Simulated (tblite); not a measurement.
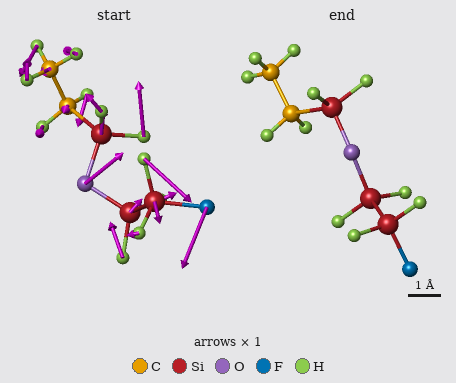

The structure of C₂H₁₁FOSi₃ before (left) and after (right) a relaxation, at one scale. The purple arrows give the displacements, at their true length.

Style: ball-and-stick. Shown from a free direction.

Theory: GFN2-xTB geometry optimisation, gas phase (tblite 0.8.0). 

What changed between the two?

Over 210 geometry steps the energy falls by 121.4 kJ/mol. The largest move after the best rigid fit is that of the F atom, 2.15 Å. Largest moves by element: F 2.15 Å, H 2.10 Å, O 1.70 Å, Si 0.99 Å, C 0.77 Å. Some distances before and after: Si–Si 2.732 → 3.170 Å, O–Si 1.727 → 1.626 Å, F–Si 1.695 → 1.621 Å, O–Si 1.695 → 1.624 Å. Bond angles that change, for instance: Si–O–Si 105.9° → 154.6°, Si–Si–H 110.2° → 118.7°, Si–Si–H 107.9° → 115.9°. Among other motions, groups turn about O–Si by about 105°, O–Si by about 100°, C–Si by about 65°. Cost: 3.1 s on 1 thread of Arm Neoverse N1, with other jobs on the host.
